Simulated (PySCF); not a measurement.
# H$_{6}$O$_{3}$Si$_{3}$ (SMILES O[SiH]1O[SiH2][SiH2]O1): what the fields show

```xyz
12

O    -2.4487    0.0849    1.1008
Si   -1.3542   -0.4485    0.0494
O    -0.0430   -1.0845    0.7834
Si    1.5112   -0.6632    0.4381
Si    0.9021    1.0099   -1.0445
O    -0.7127    0.7536   -0.8484
H    -2.2291    0.7457    1.7536
H    -2.0053   -1.4253   -0.7840
H     2.1195   -1.8919   -0.0788
H     2.0624   -0.3134    1.7511
H     1.1329    0.8139   -2.4780
H     1.0662    2.4180   -0.6687
```

Geometry: GFN2-xTB.

Computed with PBE0/pcSseg-1, SCF density, gas phase, non-relativistic (PySCF).

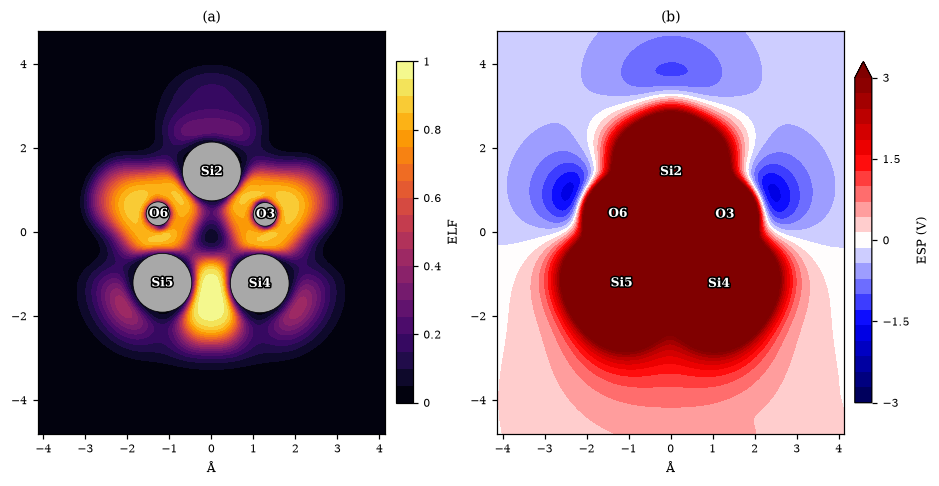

Figure 1. (a) electron localisation function; (b) electrostatic potential on the plane of atoms O3, Si4 and Si5. Grey discs cover the atomic cores in the ELF map.

### What does the map show?

The section cuts through Si and O sites. Si–O (1.63 Å): the ELF peaks at about 0.85 between the atoms (a shared but strongly polarised pair). Si–Si (2.32 Å): the ELF peaks at about 1 between the atoms; a covalent bond. The ELF also peaks beside O3 and O6, away from the bonds: lone-pair regions. In this plane, outside the dense part of the molecule, the potential is most negative (−1.7 V) near O3 and O6.

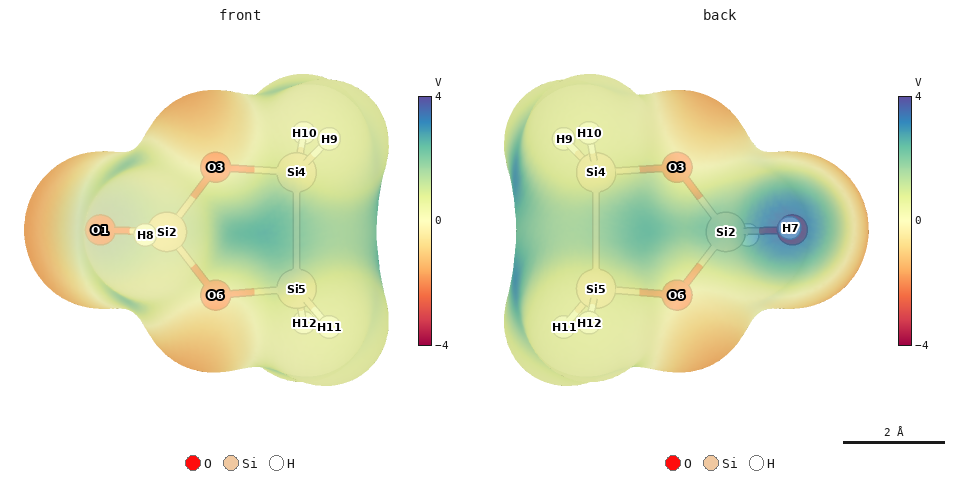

Figure 2. The molecular electrostatic potential painted on the density surface at 0.004 e/bohr³, seen from the front and from behind; red is negative and blue positive.

### Which sites attract a positive test charge, and which a negative one?

A positive charge is drawn to the negative regions and a negative charge to the positive ones. The most negative region (about −1.6 V) lies over O1, the most positive (about +3.4 V) over H7. O1 is a likely acceptor of a hydrogen bond.

Run time: the PBE0/pcSseg-1 NMR shielding run behind this (12 atoms in its input) took 21 s of wall time on one thread of Arm Neoverse V1, with a peak memory of 0.69 GiB. The host was shared, so the time is rough.
